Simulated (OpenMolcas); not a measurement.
# singlet BH2O+: a chain of runs

We compute a series of 8 runs (HF/cc-pVTZ, CASSCF(10,10)/cc-pVTZ, CASPT2(10,10)/cc-pVTZ, CASPT2[IPEA 0](10,10)/cc-pVTZ, SC-NEVPT2(10,10)/cc-pVTZ, PC-NEVPT2(10,10)/cc-pVTZ, MC-PDFT[tPBE](10,10)/cc-pVTZ, MC-PDFT[ftPBE](10,10)/cc-pVTZ) of singlet BH2O+. 

Program for the calculation: OpenMolcas 26.06.

## (1) Starting point

BH2O+ has 4 atoms, charge +1, and is taken as a singlet. As SMILES of the parent species, `[BH]O`. The coordinates come from a PBE0-D4/def2-TZVP relaxation. That shape belongs to the parent species and isn't relaxed for this state.

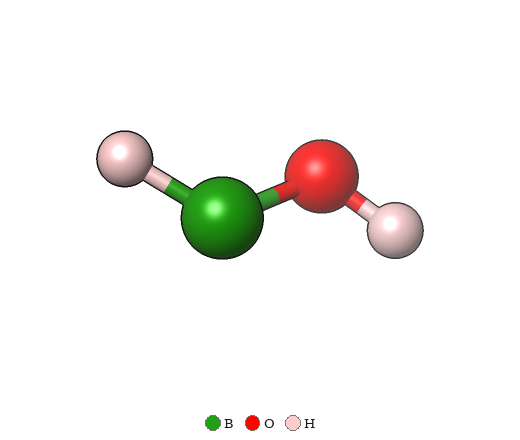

Viewed from a chosen angle; boron green, oxygen red, hydrogen pink.

## (2) A single-point energy at HF/cc-pVTZ (run 1)

coord.xyz

```xyz
4

B     -0.006100    -0.485500     0.388300
O      0.119700     0.544500    -0.448600
H     -1.064200    -1.032400     0.540300
H      1.006100     0.913200    -0.500300
```

step1.inp

```
&gateway
 baslib=$CurrDir
 coord=coord.xyz
 basis=cc-pVTZ
 group=NoSym

&seward

&scf
 charge=1
 prorbitals=1 2
```

The basis set cc-pVTZ is read from a file made from the Basis Set Exchange's data (not shown).

Run with:

```sh
$ export MOLCAS_MEM=1860
$ pymolcas step1.inp > step1.log
```

What it wrote:

```text
--- Start Module: gateway ---
[...]
--- Stop Module: gateway /rc=_RC_ALL_IS_WELL_ ---
--- Start Module: seward ---
[...]
      Basis functions           88
--- Stop Module: seward /rc=_RC_ALL_IS_WELL_ ---
[...]
--- Start Module: scf ---
[...]
       Convergence after  14 Iterations
[...]
::    Total SCF energy                               -100.4280463551
[...]
      Total spin, S                                     0.0000000000
[...]
      Total electronic charge=   14.000000
      Total            charge=    1.000000
[...]
      Dipole Moment (debye):
      Origin of the operator (angstrom)=    0.0616    0.1118   -0.0986
                   X=  1.7433E+00               Y= -2.1004E+00               Z=  2.2959E+00           Total=  3.5668E+00
      Center of Charge (angstrom)
[...]
--- Stop Module: scf /rc=_RC_ALL_IS_WELL_ ---
[...]
```

Run time: 5.1 s. Hardware: 1 thread of AMD EPYC 9R45 (Zen 5), shared host; peak memory 0.48 GiB.

## (3) A single-point energy at CASSCF(10,10)/cc-pVTZ (run 2)

coord.xyz is that of step 2.

step2.input

```
* BH2O CASSCF

&gateway
  baslib = $CurrDir
  coord = coord.xyz
  basis = cc-pVTZ
  group = NoSym

&seward

&rasscf
  fileorb = $CurrDir/step1.ScfOrb
  spin = 1
  nactel = 10 0 0
  inactive = 2
  ras2 = 10
  orblisting = Few
```

The basis set cc-pVTZ is read from a file made from the Basis Set Exchange's data (not shown).

Run with:

```sh
$ export MOLCAS_MEM=1860
$ pymolcas step2.input > step2.log
```

What it wrote:

```text
--- Start Module: gateway ---
[...]
--- Stop Module: gateway /rc=_RC_ALL_IS_WELL_ ---
--- Start Module: seward ---
[...]
      Basis functions           88
--- Stop Module: seward /rc=_RC_ALL_IS_WELL_ ---
[...]
--- Start Module: rasscf ---
[...]
      Number of active orbitals                 10
[...]
      Spin quantum number                      0.0
[...]
      Active orbitals                           10
[...]
      Number of CSFs                         19404
[...]
      Number of root(s) required                 1
[...]
 ###    WARNING: Large orbital rotation.                                     ###
 ###############################################################################
      Molecular orbital  10 of symmetry 1 MO space 2  weight is    0.398539
[...]
 ###    WARNING: Large orbital rotation.                                     ###
 ###############################################################################
      Molecular orbital  11 of symmetry 1 MO space 2  weight is    0.140190
[...]
 ###    WARNING: Large orbital rotation.                                     ###
 ###############################################################################
      Molecular orbital  12 of symmetry 1 MO space 2  weight is    0.417266
[...]
      Convergence after 18 iterations
[...]
      printout of CI-coefficients larger than  0.05 for root  1
      energy=    -100.587342
      conf/sym  1111111111     Coeff  Weight
             1  2222200000   0.96838 0.93776
            29  2222002000  -0.06719 0.00451
           102  2220220000  -0.08164 0.00666
           112  22202u000d  -0.05627 0.00317
      Natural orbitals and occupation numbers for root  1
      sym 1:   1.988043   1.978566   1.969310   1.965830   1.969307   0.040470   0.030638   0.021522   0.013308   0.023006
      ************************************************************************************************************************
      *                                                    Final results                                                     *
[...]
::    RASSCF root number  1 Total energy:   -100.58734249
[...]
      Total electronic charge=   14.000000
      Total            charge=    1.000000
[...]
      Dipole Moment (debye):
      Origin of the operator (angstrom)=    0.0616    0.1118   -0.0986
                   X=  1.6051E+00               Y= -1.7035E+00               Z=  1.9184E+00           Total=  3.0263E+00
      Center of Charge (angstrom)
[...]
--- Stop Module: rasscf /rc=_RC_ALL_IS_WELL_ ---
[...]
```

Run time: 10 s. Hardware: 1 thread of AMD EPYC 9R45 (Zen 5), shared host; peak memory 0.48 GiB.

Runs 3 to 4 aren't shown in full; the table further down has their settings and results.

## (4) A single-point energy at SC-NEVPT2(10,10)/cc-pVTZ (run 5)

coord.xyz is that of step 3.

step5.input

```
&GATEWAY
  BasLib
  $CurrDir
  Coord
  coord.xyz
  Basis
  cc-pVTZ
  Group
  NoSym

&SEWARD

&RASSCF
  FileOrb
  $CurrDir/step2.RasOrb
  Spin
  1
  Nactel
  10 0 0
  Inactive
  2
  Ras2
  10
  OrbListing
  Few

&CASPT2
  SC-NEVPT2
  Frozen
  2
```

The basis set cc-pVTZ is read from a file made from the Basis Set Exchange's data (not shown).

Run with:

```sh
$ export MOLCAS_MEM=1860
$ pymolcas step5.input > step5.log
```

What it wrote:

```text
--- Start Module: gateway ---
[...]
--- Stop Module: gateway /rc=_RC_ALL_IS_WELL_ ---
[...]
      Basis functions           88
[...]
--- Start Module: rasscf ---
[...]
      Number of active orbitals                 10
[...]
      Spin quantum number                      0.0
[...]
      Active orbitals                           10
[...]
      Number of CSFs                         19404
[...]
      Number of root(s) required                 1
[...]
      Convergence after  6 iterations
[...]
      printout of CI-coefficients larger than  0.05 for root  1
      energy=    -100.587342
      conf/sym  1111111111     Coeff  Weight
             1  2222200000   0.96838 0.93776
           102  2220220000  -0.08161 0.00666
           112  22202u000d  -0.05626 0.00316
           164  2202202000  -0.06074 0.00369
      Natural orbitals and occupation numbers for root  1
      sym 1:   1.988043   1.978566   1.969308   1.965834   1.969306   0.040469   0.030638   0.021522   0.013308   0.023005
      ************************************************************************************************************************
      *                                                    Final results                                                     *
[...]
::    RASSCF root number  1 Total energy:   -100.58734249
[...]
      Total electronic charge=   14.000000
      Total            charge=    1.000000
[...]
      Dipole Moment (debye):
      Origin of the operator (angstrom)=    0.0616    0.1118   -0.0986
                   X=  1.6051E+00               Y= -1.7035E+00               Z=  1.9183E+00           Total=  3.0262E+00
      Center of Charge (angstrom)
[...]
--- Stop Module: rasscf /rc=_RC_ALL_IS_WELL_ ---
[...]
--- Start Module: caspt2 ---
[...]
 ###    WARNING: User changed nr of frozen orbitals.                         ###
 ###############################################################################
[...]
      E2 (Variational):          -0.1479769272
[...]
      E2 (Variational):          -0.1456486150
      Total energy:            -100.7329911064
[...]
      Reference weight:           0.97487
[...]
::    SC-NEVPT2 Root  1     Total energy:   -100.73299111
[...]
--- Stop Module: caspt2 /rc=_RC_ALL_IS_WELL_ ---
[...]
```

Run time: 13 s. Hardware: 1 thread of AMD EPYC 9R45 (Zen 5), shared host; peak memory 0.48 GiB.

Runs 6 to 7 aren't shown in full; the table further down has their settings and results.

## (5) The energy at MC-PDFT[ftPBE](10,10)/cc-pVTZ (run 8)

coord.xyz is that of step 4.

step8.input

```
&GATEWAY
BasLib=$CurrDir
Coord=coord.xyz
Basis=cc-pVTZ
Group=NoSym
&SEWARD
&RASSCF
FileOrb=$CurrDir/step2.RasOrb
Spin=1
Nactel=10 0 0
Inactive=2
Ras2=10
OrbListing=Few
&MCPDFT
KSDFT=FT:PBE
```

The basis set cc-pVTZ is read from a file made from the Basis Set Exchange's data (not shown).

Run with:

```sh
$ export MOLCAS_MEM=1860
$ pymolcas step8.input > step8.log
```

What it wrote:

```text
--- Start Module: gateway ---
[...]
--- Stop Module: gateway /rc=_RC_ALL_IS_WELL_ ---
[...]
      Basis functions           88
[...]
--- Start Module: rasscf ---
[...]
      Number of active orbitals                 10
[...]
      Spin quantum number                      0.0
[...]
      Active orbitals                           10
[...]
      Number of CSFs                         19404
[...]
      Number of root(s) required                 1
[...]
      Convergence after  6 iterations
[...]
      printout of CI-coefficients larger than  0.05 for root  1
      energy=    -100.587342
      conf/sym  1111111111     Coeff  Weight
             1  2222200000   0.96838 0.93776
           102  2220220000  -0.08161 0.00666
           112  22202u000d  -0.05626 0.00316
           164  2202202000  -0.06074 0.00369
      Natural orbitals and occupation numbers for root  1
      sym 1:   1.988043   1.978566   1.969308   1.965834   1.969306   0.040469   0.030638   0.021522   0.013308   0.023005
      ************************************************************************************************************************
      *                                                    Final results                                                     *
[...]
::    RASSCF root number  1 Total energy:   -100.58734249
[...]
      Total electronic charge=   14.000000
      Total            charge=    1.000000
[...]
      Dipole Moment (debye):
      Origin of the operator (angstrom)=    0.0616    0.1118   -0.0986
                   X=  1.6051E+00               Y= -1.7035E+00               Z=  1.9183E+00           Total=  3.0262E+00
      Center of Charge (angstrom)
[...]
--- Stop Module: rasscf /rc=_RC_ALL_IS_WELL_ ---
[...]
--- Start Module: mcpdft ---
[...]
 ###    WARNING: Deprecation warning: KSDF should be replaced                ###
 ###    with FUNC keyword                                                    ###
 ###############################################################################
[...]
::    MCPDFT root number  1 Total energy:   -100.83767915
--- Stop Module: mcpdft /rc=_RC_ALL_IS_WELL_ ---
[...]
```

Run time: 6.6 s. Hardware: 1 thread of AMD EPYC 9R45 (Zen 5), shared host; peak memory 0.48 GiB.

## (6) All runs side by side

| run | level | active rule | inactive | energy (Eh) | wall time |
| --- | --- | --- | --- | --- | --- |
| 1 | HF/cc-pVTZ | – | – | -100.428046 | 5.1 s |
| 2 | CASSCF(10,10)/cc-pVTZ | full valence | 2 | -100.587342 | 10 s |
| 3 | CASPT2(10,10)/cc-pVTZ | full valence | 2 | -100.751349 | 10 s |
| 4 | CASPT2[IPEA 0](10,10)/cc-pVTZ | full valence | 2 | -100.752204 | 9.9 s |
| 5 | SC-NEVPT2(10,10)/cc-pVTZ | full valence | 2 | -100.732991 | 13 s |
| 6 | PC-NEVPT2(10,10)/cc-pVTZ | full valence | 2 | -100.735319 | 13 s |
| 7 | MC-PDFT[tPBE](10,10)/cc-pVTZ | full valence | 2 | -100.804181 | 6.6 s |
| 8 | MC-PDFT[ftPBE](10,10)/cc-pVTZ | full valence | 2 | -100.837679 | 6.6 s |

## (7) Outcome

| quantity | value |
| --- | --- |
| run 8, MC-PDFT[ftPBE](10,10)/cc-pVTZ: total energy | -100.83768 Eh |

In words: Below the HF energy at the same shape and in the same basis (cc-pVTZ): CASSCF(10,10) -159.3 mEh; CASPT2(10,10) -323.3 mEh; CASPT2[IPEA 0](10,10) -324.2 mEh; SC-NEVPT2(10,10) -304.9 mEh; PC-NEVPT2(10,10) -307.3 mEh. Active-space methods hold only the correlation inside their space unless a perturbation or CI step follows. All runs together took 74 s, the longest 13 s.
